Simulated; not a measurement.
# CsAg2: a trial structure relaxed

Where does this trial cell of CsAg2 go when cell and atoms are let free?

Method: DFT PBE, scalar-relativistic, plane waves, PAW.

**1. The structure to begin with**

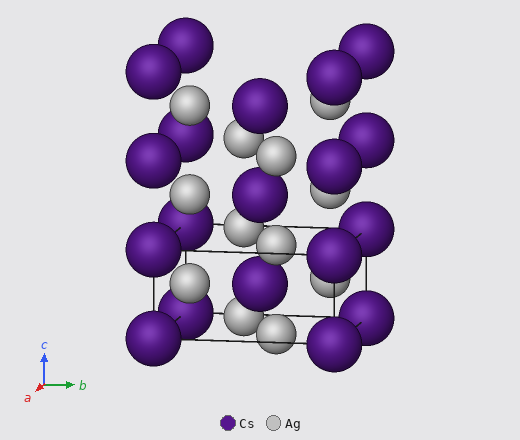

The starting structure, seen slightly off an axis (caesium purple, silver light grey). 1×1×3 cells are drawn. Atoms on the faces are drawn again on the opposite ones.

Coordinates:

```cif
data_structure
_symmetry_space_group_name_H-M 'P 1'
_symmetry_Int_Tables_number 1
_cell_length_a 6.3682
_cell_length_b 7.1377
_cell_length_c 3.4908
_cell_angle_alpha 90.000
_cell_angle_beta 90.000
_cell_angle_gamma 90.000
_cell_volume 158.67
loop_
_atom_site_label
_atom_site_type_symbol
_atom_site_fract_x
_atom_site_fract_y
_atom_site_fract_z
_atom_site_occupancy
Cs1 Cs 0.00000 0.00000 0.00000 1
Cs2 Cs 0.50000 0.50000 0.50000 1
Ag1 Ag 0.18790 0.35500 0.03800 1
Ag2 Ag 0.81210 0.64500 0.03800 1
Ag3 Ag 0.31210 0.85500 0.53800 1
Ag4 Ag 0.68790 0.14500 0.53800 1
```

Recipe of the guess: species swapped into a database cell of FeSb2 (Pnn2, No. 34), with Cs on the Fe sites and Ag on the Sb sites. The dimensions are guesses.

**2. Probe: one point on a coarse mesh**

Contents of input.yaml:

```yaml
crystal:
  lattice:
    - [6.36819231, 0.0, 0.0]
    - [0.0, 7.13768601, 0.0]
    - [0.0, 0.0, 3.49077996]
  atoms:
    - { symbol: Cs, position: [0.0, 0.0, 0.0] }
    - { symbol: Cs, position: [0.5, 0.5, 0.5] }
    - { symbol: Ag, position: [0.18790001, 0.35499999, 0.038] }
    - { symbol: Ag, position: [0.81209999, 0.64500001, 0.038] }
    - { symbol: Ag, position: [0.31209999, 0.85499999, 0.538] }
    - { symbol: Ag, position: [0.68790001, 0.14500001, 0.538] }
basis:
  ecutwfc: 420
kpoints:
  mp_grid: { grid: [4, 4, 6] }
hamiltonian:
  xc: pbe
scf:
  occupations: { method: gaussian, width: 0.1 }
  lower_state_search: "off"
output:
  forces: true
  stress: true
  eigenvalues: true
```

Command:

```console
> dft run input.yaml --threads 1 --pin off --max-ram 2560MiB --backend cpu --events-out ev --progress --plain --runs-dir out
```

The log of the run (excerpt; [...] marks lines left out):

```text
Warning: RAYON_NUM_THREADS=1 ignored (pool sized by the plan → 1); use --threads N
[...]
Pseudopotentials: kind: paw
Pseudopotential: Cs, paw, valence charge 9, recommended cutoff 420 eV (normal), Cs.paw
Pseudopotential: Ag, paw, valence charge 19, recommended cutoff 420 eV (normal), Ag.paw
Functional definition: PBE
[...]
Crystal: 6 atoms, lattice volume = 158.670 Å³
Basis set: ecut = 420 eV, 3077 PW (Γ), exchange–correlation on 90×96×48 points (8 copies of the dense FFT grid, shifted against one another)
Bands: 57, of which v1, the nominal top of the filled ones, is band 47 counted from 1 (46 counted from 0)
Symmetry: 4 space group operations
Space group: Pnn2 (ITA 34), of the structure as read, at distance tolerance 5.4e-5 Å
k-points: 36 of 96 (time reversal used)
[...]
SCF iter   1: F=—  HF=-41695.549529 eV  |F-HF|=—  |Δ(HF+E_count)|=         —  Δρ=3.91e-3  dr2=4.64e-2  ethr=1.77e-3  ⟨swp⟩=7.4  Hψ=8436  notcnv=0  defer=32
[...]
SCF iter   8: F=-41695.546892 eV  HF=-41695.546892 eV  |F-HF|=9.68e-10  |Δ(HF+E_count)|=   3.79e-7  Δρ=5.22e-6  dr2=6.67e-8  ethr=1.06e-10  ⟨swp⟩=8.9  Hψ=9211  notcnv=0
[...]
SCF converged after 8 iterations
Free energy (F): -41695.546892 eV
[...]
E sigma→0 (E₀):  -41695.536339 eV
Entropy (-TS):   -0.021106 eV (-3.518 meV/atom)
Fermi energy:    11.593992 eV
[...]
--- Forces (eV/Å), atoms counted from 1 ---
  atom   1  Cs     0.00000000     0.00000000     0.46300219
  atom   2  Cs     0.00000000     0.00000000     0.46300219
  atom   3  Ag    -1.77145043     0.62736570    -0.23148797
  atom   4  Ag     1.77145043    -0.62736570    -0.23148797
  atom   5  Ag     1.77145043     0.62736570    -0.23148797
  atom   6  Ag    -1.77145043    -0.62736570    -0.23148797
[...]
--- Stress (GPa, compression-positive) ---
       14.853153      -0.000000      -0.000000
       -0.000000      15.741591       0.000000
       -0.000000       0.000000      11.694232
  P = ⅓ Tr σ = 14.0963 GPa (140.963 kbar)
--- Band table (eV; the first three rows and the last of 36) ---
[...]
```

Wall time 9.6 s (1 thread of AMD EPYC 9R45 (Zen 5), shared host); peak memory 0.54 GiB.

The probe gives pressure 14.1 GPa, largest force 1.89 eV/Å, gap on this mesh none (metal). A guess like this is first relaxed loosely on the coarse mesh.

**3. A loose first relaxation**

Changes to input.yaml since step 2:

```diff
@@ -25 +25,6 @@
   eigenvalues: true
+relax:
+  adjacent_minimum: "off"
+  f_tol: 0.04
+  max_steps: 70
+  cell: { stress_tol: 0.4 }
```

Command:

```console
> dft run input.yaml --threads 1 --pin off --max-ram 2560MiB --backend cpu --events-out ev --progress --plain --runs-dir out
```

The log of the run:

```text
Warning: RAYON_NUM_THREADS=1 ignored (pool sized by the plan → 1); use --threads N
Engine: dft, x86_64-unknown-linux-gnu
[... 4 set-up lines as earlier in the session ...]
  parameter kappa = 0.804
  parameter beta = 0.06672455060314922
  exchange = pbe_x(kappa = kappa, mu = beta*pi^2/3)
  correlation = pbe_c(beta = beta)
Crystal: 6 atoms, lattice volume = 158.670 Å³
Basis set: ecut = 420 eV, 3077 PW (Γ), exchange–correlation on 90×96×48 points (8 copies of the dense FFT grid, shifted against one another)
Bands: 57, of which v1, the nominal top of the filled ones, is band 47 counted from 1 (46 counted from 0)
[... 2 set-up lines as earlier in the session ...]
k-points: 36 of 96 (time reversal used)
Non-local potential: Cs, projectors of the file, l = 0: 3, l = 1: 2, l = 2: 2, l = 3: 2
Non-local potential: Ag, projectors of the file, l = 0: 3, l = 1: 2, l = 2: 2, l = 3: 1
PAW form: soft (Blöchl's): semilocal exchange-correlation on the pseudo side does not see the compensation charge
PAW one-centre angular grid: Cs, 194 points (default); XC on 64 Gauss nodes
PAW one-centre angular grid: Ag, 590 points (default); XC on 64 Gauss nodes
Initial density: superposition of atomic densities (neutral atoms: chi_scale 0, normalization atom), corrected by the library's trained network
Initial wavefunctions: pseudopotential atomic-orbital guess
Functional: x = pbe(κ = 0.804, μ = 0.2195149727645171), c = pbe(β = 0.06672455060314922)
SCF iter   1: F=—  HF=-41695.549529 eV  |F-HF|=—  |Δ(HF+E_count)|=         —  Δρ=3.91e-3  dr2=4.64e-2  ethr=1.77e-3  ⟨swp⟩=7.4  Hψ=8436  notcnv=0  defer=32
preconditioner: auto → Kerker (q_TF=auto, 2.500 Å⁻¹)  [metal: Δε(μ)=0.080 eV  Ē_g=9.825 eV  σ=0.100 eV  W_gap=0.40  n_scr=38 (ndim 8)  ℏωp=23.2 eV  f_vac=0.000  D(μ)=4.11/eV (n_scr^D=30)]
SCF iter   2: F=—  HF=-41695.549810 eV  |F-HF|=—  |Δ(HF+E_count)|=   2.80e-4  Δρ=2.40e-3  dr2=1.82e-2  ethr=4.94e-5  ⟨swp⟩=1.4  Hψ=2392  notcnv=0  defer=35
SCF iter   3: F=—  HF=-41695.547366 eV  |F-HF|=—  |Δ(HF+E_count)|=   2.44e-3  Δρ=8.26e-4  dr2=2.54e-3  ethr=1.94e-5  ⟨swp⟩=2.0  Hψ=2742  notcnv=0  defer=35
SCF iter   4: F=—  HF=-41695.547050 eV  |F-HF|=—  |Δ(HF+E_count)|=   3.15e-4  Δρ=4.78e-4  dr2=6.09e-4  ethr=2.71e-6  ⟨swp⟩=2.0  Hψ=2761  notcnv=0  defer=35
SCF iter   5: F=—  HF=-41695.546967 eV  |F-HF|=—  |Δ(HF+E_count)|=   8.34e-5  Δρ=2.65e-4  dr2=1.82e-4  ethr=6.48e-7  ⟨swp⟩=2.6  Hψ=3508  notcnv=0  defer=35
SCF iter   6: F=—  HF=-41695.546950 eV  |F-HF|=—  |Δ(HF+E_count)|=   1.65e-5  Δρ=6.67e-5  dr2=1.06e-5  ethr=1.94e-7  ⟨swp⟩=2.0  Hψ=2762  notcnv=0  defer=35
SCF iter   7: F=—  HF=-41695.546892 eV  |F-HF|=—  |Δ(HF+E_count)|=   5.88e-5  Δρ=1.82e-5  dr2=6.65e-7  ethr=1.12e-8  ⟨swp⟩=2.0  Hψ=2984  notcnv=0  defer=35
SCF iter   8: F=-41695.546892 eV  HF=-41695.546892 eV  |F-HF|=5.60e-10  |Δ(HF+E_count)|=   3.79e-7  Δρ=5.19e-6  dr2=6.63e-8  ethr=1.06e-10  ⟨swp⟩=8.9  Hψ=9135  notcnv=0
SCF 1 converged in 8 iterations: F = -41695.546892 eV  dr2 = 6.63e-8
relax step   1: F+E_penalty+E_count = -41695.54689200 eV  Δ(F+E_penalty+E_count) = +0.000e0 eV  max|allowed force component| = 1.771e0 eV/Å  Δτ_max = 0.0000 Å  P = +14.096 GPa  Ω = 158.670 Å³  (8 SCF iters, dr2 threshold 1.00e-7 eV, accepted)
[... from here on, the SCF cycles and remarks between the steps are left out ...]
relax step   2: F+E_penalty+E_count = -41697.98352018 eV  Δ(F+E_penalty+E_count) = -2.437e0 eV  max|allowed force component| = 1.177e0 eV/Å  Δτ_max = 0.1700 Å  P = +7.090 GPa  Ω = 178.986 Å³  energy of the carried Pulay correction = -4.130e-3 eV  (8 SCF iters, dr2 threshold 6.00e-7 eV, accepted)
relax step   3: F+E_penalty+E_count = -41699.25744762 eV  Δ(F+E_penalty+E_count) = -1.274e0 eV  max|allowed force component| = 4.274e-1 eV/Å  Δτ_max = 0.1949 Å  P = +5.159 GPa  Ω = 191.332 Å³  energy of the carried Pulay correction = -6.405e-3 eV  (8 SCF iters, dr2 threshold 6.00e-7 eV, accepted)
relax step   4: F+E_penalty+E_count = -41699.87864980 eV  Δ(F+E_penalty+E_count) = -6.212e-1 eV  max|allowed force component| = 1.679e-1 eV/Å  Δτ_max = 0.0764 Å  P = +2.963 GPa  Ω = 209.089 Å³  energy of the carried Pulay correction = -9.410e-3 eV  (8 SCF iters, dr2 threshold 6.00e-7 eV, accepted)
relax step   5: F+E_penalty+E_count = -41700.17405898 eV  Δ(F+E_penalty+E_count) = -2.954e-1 eV  max|allowed force component| = 2.874e-1 eV/Å  Δτ_max = 0.0609 Å  P = +0.726 GPa  Ω = 223.821 Å³  energy of the carried Pulay correction = -1.170e-2 eV  (7 SCF iters, dr2 threshold 6.00e-7 eV, accepted)
relax step   6: F+E_penalty+E_count = -41700.39581001 eV  Δ(F+E_penalty+E_count) = -2.218e-1 eV  max|allowed force component| = 2.052e-1 eV/Å  Δτ_max = 0.1832 Å  P = -0.413 GPa  Ω = 224.009 Å³  energy of the carried Pulay correction = -1.172e-2 eV  (8 SCF iters, dr2 threshold 6.00e-7 eV, accepted)
relax step   7: F+E_penalty+E_count = -41700.55478155 eV  Δ(F+E_penalty+E_count) = -1.590e-1 eV  max|allowed force component| = 2.339e-1 eV/Å  Δτ_max = 0.1674 Å  P = -1.197 GPa  Ω = 216.573 Å³  energy of the carried Pulay correction = -1.059e-2 eV  (7 SCF iters, dr2 threshold 6.00e-7 eV, accepted)
relax step   8: F+E_penalty+E_count = -41700.74691560 eV  Δ(F+E_penalty+E_count) = -1.921e-1 eV  max|allowed force component| = 1.659e-1 eV/Å  Δτ_max = 0.1548 Å  P = -0.747 GPa  Ω = 204.157 Å³  energy of the carried Pulay correction = -8.605e-3 eV  (8 SCF iters, dr2 threshold 6.00e-7 eV, accepted)
relax step   9: F+E_penalty+E_count = -41700.85389071 eV  Δ(F+E_penalty+E_count) = -1.070e-1 eV  max|allowed force component| = 1.478e-1 eV/Å  Δτ_max = 0.1599 Å  P = -0.292 GPa  Ω = 191.900 Å³  energy of the carried Pulay correction = -6.505e-3 eV  (8 SCF iters, dr2 threshold 6.00e-7 eV, accepted)
relax step  10: F+E_penalty+E_count = -41700.86665282 eV  Δ(F+E_penalty+E_count) = -1.276e-2 eV  max|allowed force component| = 1.163e-1 eV/Å  Δτ_max = 0.0290 Å  P = -0.083 GPa  Ω = 190.458 Å³  energy of the carried Pulay correction = -6.249e-3 eV  (6 SCF iters, dr2 threshold 6.00e-7 eV, accepted)
relax step  11: F+E_penalty+E_count = -41700.87762573 eV  Δ(F+E_penalty+E_count) = -1.097e-2 eV  max|allowed force component| = 3.531e-2 eV/Å  Δτ_max = 0.0531 Å  P = +0.304 GPa  Ω = 187.873 Å³  energy of the carried Pulay correction = -5.783e-3 eV  (7 SCF iters, dr2 threshold 6.00e-7 eV, accepted)
relax step  12: F+E_penalty+E_count = -41700.88180642 eV  Δ(F+E_penalty+E_count) = -4.181e-3 eV  max|allowed force component| = 5.496e-2 eV/Å  Δτ_max = 0.0579 Å  P = -0.083 GPa  Ω = 190.571 Å³  energy of the carried Pulay correction = -6.269e-3 eV  (9 SCF iters, accepted)
relax step  13: F+E_penalty+E_count = -41700.88328915 eV  Δ(F+E_penalty+E_count) = -1.483e-3 eV  max|allowed force component| = 9.105e-3 eV/Å  Δτ_max = 0.0161 Å  P = +0.096 GPa  Ω = 190.801 Å³  energy of the carried Pulay correction = -6.310e-3 eV  (6 SCF iters, dr2 threshold 1.89e-7 eV, accepted)
relax step  14: F+E_penalty+E_count = -41701.14593199 eV  Δ(F+E_penalty+E_count) = -2.626e-1 eV  max|allowed force component| = 8.250e-2 eV/Å  Δτ_max = 0.0000 Å  P = +2.091 GPa  Ω = 190.801 Å³  stress off target by 5.52e0 GPa  SCF on the basis re-selected at this cell (its energy is not comparable with the rows above)  (7 SCF iters)
relax step  15: F+E_penalty+E_count = -41701.34201220 eV  Δ(F+E_penalty+E_count) = -1.961e-1 eV  max|allowed force component| = 3.965e-2 eV/Å  Δτ_max = 0.0249 Å  P = +1.145 GPa  Ω = 198.703 Å³  energy of the carried Pulay correction = -1.341e-3 eV  (7 SCF iters, dr2 threshold 6.00e-7 eV, accepted)
relax step  16: F+E_penalty+E_count = -41701.43586592 eV  Δ(F+E_penalty+E_count) = -9.385e-2 eV  max|allowed force component| = 9.428e-3 eV/Å  Δτ_max = 0.0271 Å  P = +0.491 GPa  Ω = 206.318 Å³  energy of the carried Pulay correction = -2.561e-3 eV  (7 SCF iters, dr2 threshold 6.00e-7 eV, accepted)
relax step  17: F+E_penalty+E_count = -41701.45259755 eV  Δ(F+E_penalty+E_count) = -1.673e-2 eV  max|allowed force component| = 1.432e-2 eV/Å  Δτ_max = 0.0154 Å  P = +0.121 GPa  Ω = 212.615 Å³  energy of the carried Pulay correction = -3.521e-3 eV  (6 SCF iters, dr2 threshold 6.00e-7 eV, accepted)
relax step  18: F+E_penalty+E_count = -41701.45592293 eV  Δ(F+E_penalty+E_count) = -3.325e-3 eV  max|allowed force component| = 1.393e-2 eV/Å  Δτ_max = 0.0000 Å  P = +0.132 GPa  Ω = 212.615 Å³  stress off target by 2.31e-1 GPa  SCF on the basis re-selected at this cell (its energy is not comparable with the rows above)  (6 SCF iters)
basis re-selected at this cell: Δ(F+E_penalty+E_count) = -3.325e-3 eV, ΔP = +0.011 GPa vs the last step (what re-selecting the basis moved, of the pressure what is left beyond the Pulay correction that the steps carried, after the strain that the cell walked since its last selection, with what the two solves' SCF thresholds leave and, on support functions, any second-order correction that the steps lacked; it is no measure of the basis error at this ecutwfc). The dense FFT grid was sized anew with the basis: this SCF ran on 40×72×24 points, the steps before it on 45×64×24, so part of this shift can come from that change (see relax.cell in the input reference). This SCF's stress stands 2.31e-1 GPa from its target on what of the cell is left free (relax.cell.stress_tol is 4.00e-1 GPa) and its largest allowed force component is 1.39e-2 eV/Å (relax.f_tol is 4.00e-2 eV/Å): within both
SCF converged after 6 iterations
Free energy (F): -41701.455923 eV
Harris-Foulkes:  -41701.455923 eV  (|F-HF|=2.33e-10)
Internal energy: -41701.441934 eV  (E = F + TS)
E sigma→0 (E₀):  -41701.448929 eV
Entropy (-TS):   -0.013989 eV (-2.331 meV/atom)
Fermi energy:    7.575666 eV
--- Per-component energies (eV) ---
  E_band       = -1684.251630
  E_kinetic    = 2398.910112
  E_local      = -14696.092671  (includes V_loc(G=0)·N_el)
  E_nonlocal   = 384.177985
  E_hartree    = 6557.438973
  E_xc         = -1083.880255
  E_vxc        = -1186.159958  (∫ρ·V_xc dr)
  E_paw        = -25748.012382  (= ΣΔE_a)
  E_vpaw       = -1699.968137  (= ΣTr[D̂ρ^β])
  E_aug_tail   = 0.001241  (compensation charges beyond the density's cutoff)
  E_ewald      = -9513.984938
  E_smearing   = -0.013989  (= −TS)
  E_closure    = -0.000000  (closes the sum)
  Σ components = -41701.455923   (vs F -41701.455923, Δ=0.00e0)
--- Forces (eV/Å), atoms counted from 1 ---
  atom   1  Cs    -0.00000000    -0.00000000    -0.00013050
  atom   2  Cs    -0.00000000    -0.00000000    -0.00013050
  atom   3  Ag    -0.00269421     0.01393037     0.00006615
  atom   4  Ag     0.00269421    -0.01393037     0.00006615
  atom   5  Ag     0.00269421     0.01393037     0.00006615
  atom   6  Ag    -0.00269421    -0.01393037     0.00006615
  max |Σ_I F_I| component: 3.60e-6 eV/Å
--- Stress (GPa, compression-positive) ---
        0.074604      -0.000000      -0.000000
       -0.000000       0.231216      -0.000000
       -0.000000      -0.000000       0.089078
  P = ⅓ Tr σ = 0.1316 GPa (1.316 kbar)
--- Band table (eV; the first three rows and the last of 36) ---
  k-point 0: bands = ["-83.6438", "-83.6438", "-83.6387", "-83.6387", "-47.1891", "-47.1888", "-47.1553", "-47.1547", "-47.1494", "-47.1488", "-47.1221", "-47.1218", "-47.0983", "-47.0981", "-47.0925", "-47.0923", "-14.8740", "-14.8713", "-1.8661", "-1.7660", "-1.7373", "-1.7268", "-0.6804", "-0.6800", "3.1742", "3.2462", "3.5202", "3.5867", "3.6772", "3.7430", "3.7872", "3.8471", "3.8815", "3.8941", "4.0447", "4.0463", "4.1188", "4.1413", "4.1596", "4.2548", "4.2557", "4.3452", "4.3652", "4.4236", "4.4708", "5.2078", "6.3674", "8.5280", "9.0215", "9.0341", "9.7257", "10.0311", "10.4050", "10.9016", "11.5152", "12.4200", "14.1341"]
[... 3 lines left out ...]
--- Relaxed structure (16 steps of the walk, 16 accepted, 2 SCFs on fresh bases) ---
  F+E_penalty+E_count = -41701.45592293 eV   max|allowed force component| = 1.393e-2 eV/Å   (the final SCF, on the basis selected at the relaxed cell)
  cell:  # Å, volume = 212.6153 Å³
    - [5.974969239589133, 2.4580329446013322e-32, -9.968059867507708e-33]
    - [2.755046723895189e-32, 9.940592358198664, 1.656854625604491e-16]
    - [-5.464078647709079e-33, 8.10306717834098e-17, 3.5797002682241694]
  atoms:
    - { symbol: Cs, position: [3.6320583959182337e-19, 6.688160268933379e-19, 0.025381514057247354] }
    - { symbol: Cs, position: [0.5, 0.49999999999999994, 0.5253815140572472] }
    - { symbol: Ag, position: [0.00043097383224115313, 0.36023886074211153, 0.02530924297137632] }
    - { symbol: Ag, position: [0.9995690261677589, 0.6397611392578882, 0.02530924297137632] }
    - { symbol: Ag, position: [0.49956902616775883, 0.8602388607421115, 0.5253092429713763] }
    - { symbol: Ag, position: [0.5004309738322412, 0.1397611392578885, 0.5253092429713762] }
```

It took 3.5 min on 1 thread of AMD EPYC 9R45 (Zen 5), shared host; peak memory 0.67 GiB.

The steps of the relaxation:

```csv
step,E - E(step 1) (eV/cell),largest force component (eV/Å),pressure (GPa),volume (Å³)
1,0.0000,1.7714,14.10,158.67
2,-2.4366,1.1768,7.09,178.99
3,-3.7106,0.4274,5.16,191.33
4,-4.3318,0.1679,2.96,209.09
5,-4.6272,0.2874,0.73,223.82
6,-4.8489,0.2052,-0.41,224.01
7,-5.0079,0.2339,-1.20,216.57
8,-5.2000,0.1659,-0.75,204.16
9,-5.3070,0.1478,-0.29,191.90
10,-5.3198,0.1163,-0.08,190.46
11,-5.3307,0.0353,0.30,187.87
12,-5.3349,0.0550,-0.08,190.57
13,-5.3364,0.0091,0.10,190.80
14,-5.5990,0.0825,2.09,190.80
15,-5.7951,0.0396,1.14,198.70
16,-5.8890,0.0094,0.49,206.32
17,-5.9057,0.0143,0.12,212.62
18,-5.9090,0.0139,0.13,212.62
```

Step 1 is the start. Steps 14, 18 each repeat the geometry before them on a plane-wave basis chosen anew, so the energy can jump there without any move.

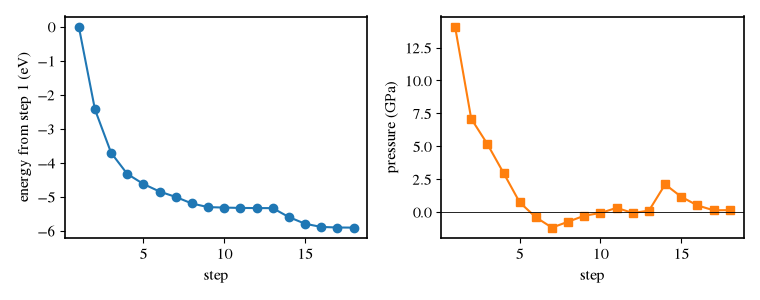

Energy and pressure along the relaxation.

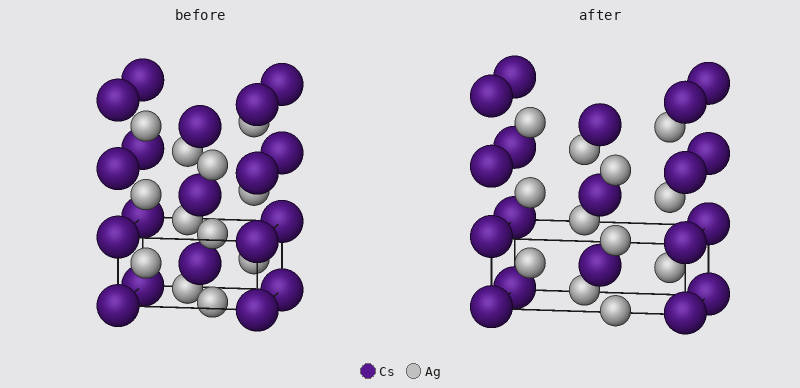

Before and after, at one scale.

|  | before | after | change |
| --- | --- | --- | --- |
| a (Å) | 6.368 | 5.975 | -6.2 % |
| b (Å) | 7.138 | 9.941 | +39.3 % |
| c (Å) | 3.491 | 3.580 | +2.5 % |
| volume (Å³/atom) | 26.45 | 35.44 | +34.0 % |
| shortest distance (Å) | 2.761 | 2.779 | +0.6 % |
| space group (0.01 Å) | Pnn2 | Immm | changed |

[end of part 1 of 2]
